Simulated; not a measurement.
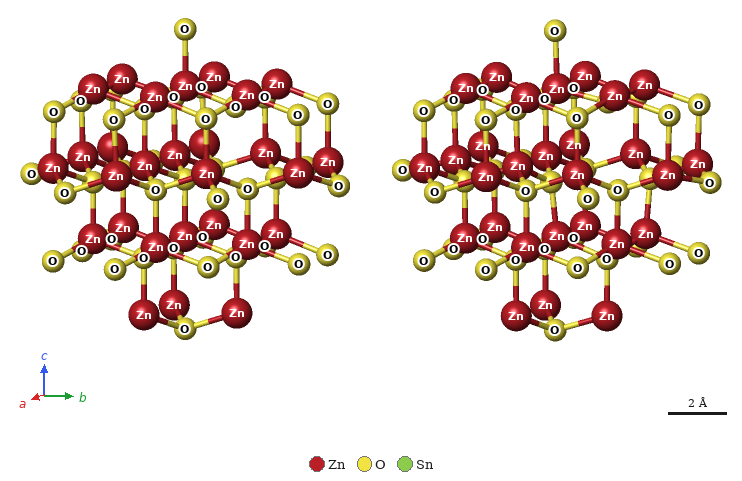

Two geometries of a defect cell of composition Zn46O48Sn (cell charge +1), drawn at one scale. One is the start of a relaxation, the other its converged end. A ball-and-stick model of the atoms within 5.8 Å of the atom that moves most (axes of the cell of the calculation (origin shifted)), seen slightly off an axis.

Level of theory: DFT, PBEsol, PAW, plane waves. Set-up: plane-wave cutoff 420 eV; k-point mesh 1 × 1 × 1; mesh shifted by (0.25, 0.25, 0.25); collinear spin; atoms relaxed in a fixed cell; force threshold 0.03 eV/Å; at most 80 steps.

Q: Which one is relaxed?

A: The right one is the relaxed one. The energy falls by 2.075 eV per cell of the calculation in 5 geometry steps. Largest force component: 2 eV/Å at the start, 0.011 eV/Å at the end. The atom that moves furthest is an O atom (0.21 Å along [0 −2 −1]). Largest moves by element: O 0.21 Å, Zn 0.15 Å, Sn 0.04 Å. The cell doesn't change. Near-neighbour distances that change, for instance: O–Zn 2.009 → 1.868 Å, O–Zn 1.941 → 2.080 Å, O–Zn 1.983 → 1.868 Å, O–Zn 2.001 → 1.888 Å. Bond angles that change, for instance: Zn–O–Zn 109.5° → 122.0°, O–Zn–O 109.2° → 118.3°, O–Zn–O 108.5° → 100.7°. The run took 9.6 s on 1 × NVIDIA GB200 with 8 threads of Arm Neoverse-V2, peak memory 2.2 GiB.

Limits of the set-up: the cell is charged, on a uniform background, and energies carry no finite-size correction.
